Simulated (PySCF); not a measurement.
NMR shielding calculation, with input and output: Si2NH7

The run: NMR shielding calculation of Si2NH7, SMILES [SiH3]N[SiH3]. Method and program: GIAO PBE0/pcSseg-1 NMR shielding, non-relativistic, IEF-PCM acetonitrile (PySCF 2.14.0).

The geometry comes from this level: PBE0-D3(BJ)/def2-SVP. It belongs to a series of runs on one base structure; here: solvent acetonitrile. Figures and captions count atoms from 1; the log counts them from 0 in places.

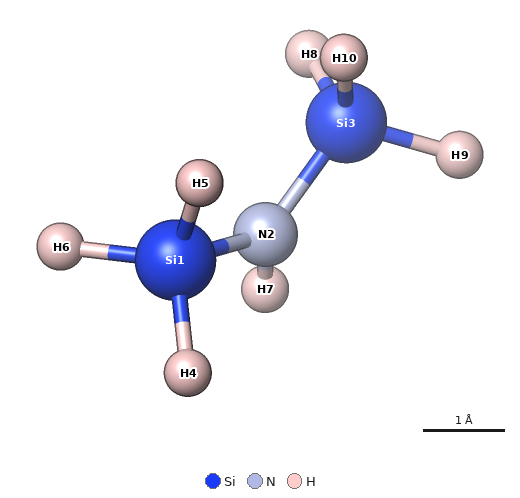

**Figure 1.** The input geometry (ball-and-stick view, seen at a tilt; atoms are numbered from 1 in the order of the input). Bond lengths as drawn: H–N 1.02 Å, H–Si 1.49 to 1.50 Å and N–Si 1.74 Å.

### Summary

| quantity | value |
| --- | --- |
| outcome | converged |
| total energy | −637.630795 hartree |
| HOMO | −7.33 eV |
| LUMO | 0.33 eV |
| dipole moment | 1.09 D |
| isotropic shielding, Si | 398.2 to 398.3 ppm |
| isotropic shielding, N | 272.2 ppm |
| isotropic shielding, H | 26.5 to 31.6 ppm |
| hardware | 1 CPU thread, shared host |
| wall time | 6.8 s |
| peak memory | 0.49 GiB |

### The input
```
{"job": {"kind": "nmr", "xc": "PBE0", "basis": "pcSseg-1", "solvent": "acetonitrile", "pop": false}, "charge": 0, "multiplicity": 1}
Si     1.420670    -0.256658     0.333615
N     -0.097959    -0.448004    -0.495609
Si    -1.628031     0.317330    -0.173922
H      2.542497    -0.125777    -0.647591
H      1.324207     0.979329     1.163569
H      1.754601    -1.408948     1.231389
H     -0.116228    -1.177394    -1.204748
H     -2.636679    -0.619638     0.417121
H     -2.226948     0.871945    -1.428035
H     -1.375388     1.424454     0.793679
```

The first line tells a small driver script what to run in PySCF; the rest is the geometry in Å.

Command:
```bash
OMP_NUM_THREADS=1 python <driver script> task.json out
```

### Output
```
coarse grid: 8656 points
cycle   1  E = -637.5845565864  dE = -1.335e-01  |g| = 4.011e-01  |ddm| = 2.694e+00
cycle   2  E = -637.5451760796  dE =  3.938e-02  |g| = 5.777e-01  |ddm| = 7.536e-01
cycle   3  E = -637.6171757024  dE = -7.200e-02  |g| = 3.964e-02  |ddm| = 4.843e-01
cycle   4  E = -637.6175200150  dE = -3.443e-04  |g| = 6.445e-03  |ddm| = 4.197e-02
cycle   5  E = -637.6175253661  dE = -5.351e-06  |g| = 8.467e-04  |ddm| = 8.364e-03
final grid: 72448 points
cycle   6  E = -637.6307909057  dE = -6.946e-06  |g| = 4.539e-03  |ddm| = 9.752e-03
cycle   7  E = -637.6307853759  dE =  5.530e-06  |g| = 6.818e-03  |ddm| = 8.268e-03
cycle   8  E = -637.6307950974  dE = -9.722e-06  |g| = 2.791e-04  |ddm| = 4.940e-03
cycle   9  E = -637.6307951066  dE = -9.232e-09  |g| = 3.947e-05  |ddm| = 2.169e-04
cycle  10  E = -637.6307951070  dE = -3.330e-10  |g| = 9.317e-06  |ddm| = 6.906e-05
```

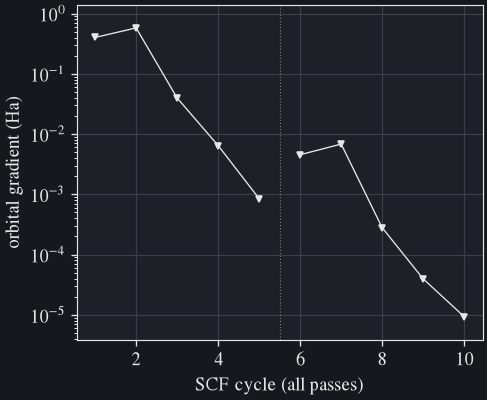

**Figure 2.** Convergence of the self-consistent field: orbital gradient against the SCF cycle. The dotted line marks the change from a coarse to the final integration grid. The first 5 cycles use a coarse grid, the final grid takes over at cycle 6, and the field converges after 10 cycles in all.

```
converged SCF energy = -637.6307951070

GIAO shielding tensors (ppm)
atom      isotropic    diamagn.    paramagn.     s11        s22        s33       span
  0 Si     398.221     878.601    -480.380    358.218    363.241    473.202    114.984
  1 N      272.167     324.594     -52.427    243.014    258.466    315.021     72.008
  2 Si     398.325     878.455    -480.130    358.333    363.494    473.147    114.813
  3 H       26.507      28.382      -1.875     22.967     24.755     31.797      8.830
  4 H       26.660      29.363      -2.703     23.790     25.661     30.530      6.740
  5 H       26.565      28.452      -1.887     22.960     24.734     32.001      9.041
  6 H       31.585      31.017       0.568     21.814     28.821     44.120     22.306
  7 H       26.553      28.258      -1.704     22.964     24.732     31.963      8.999
  8 H       26.520      28.218      -1.698     22.946     24.757     31.859      8.913
  9 H       26.664      29.236      -2.572     23.814     25.686     30.494      6.680
```

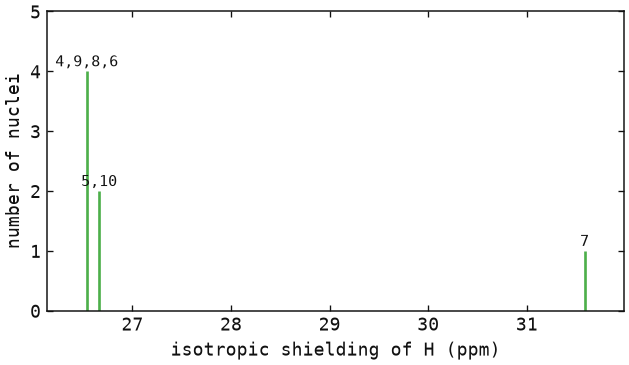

**Figure 3.** Isotropic shieldings of the hydrogen nuclei in this fixed geometry, labelled by atom number; shielding grows to the right, so chemical shift grows to the left. The least shielded is H4 (26.5 ppm), the most shielded H7 (31.6 ppm).

Hardware used: one thread of AMD EPYC. The machine was shared with other jobs.
